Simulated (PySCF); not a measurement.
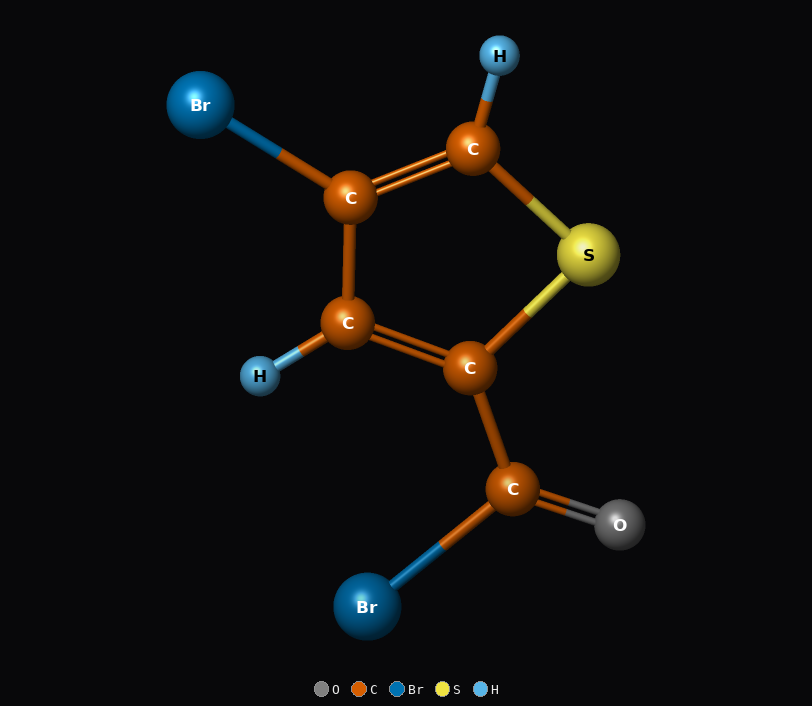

The geometry was computed by an optimisation with GFN2-xTB. No frequency run is at hand to confirm it as a minimum. Level of theory: ωB97X-D/def2-SVPD, gas phase (PySCF 2.14.0). Excitations: vertical, linear response.

> Give the HOMO–LUMO gap at this level.

8.26 eV.

> Estimate the lowest vertical singlet excitation.

4.39 eV.

> What is the mean static polarisability?

125.7 bohr³.

> Estimate the dipole moment.

3.18 D.

The geometry is semi-empirical. Around Br such bond lengths and angles can be off by a tenth of an ångström or more and by several degrees, and values that hang on the shape move with them.

The TDDFT wB97X-D/def2-SVPD run behind this (11 atoms in its input) needed 1.8 min on one thread of Arm Neoverse V1, with a peak memory of 1.1 GiB. The host was shared with other jobs, which can slow a run.
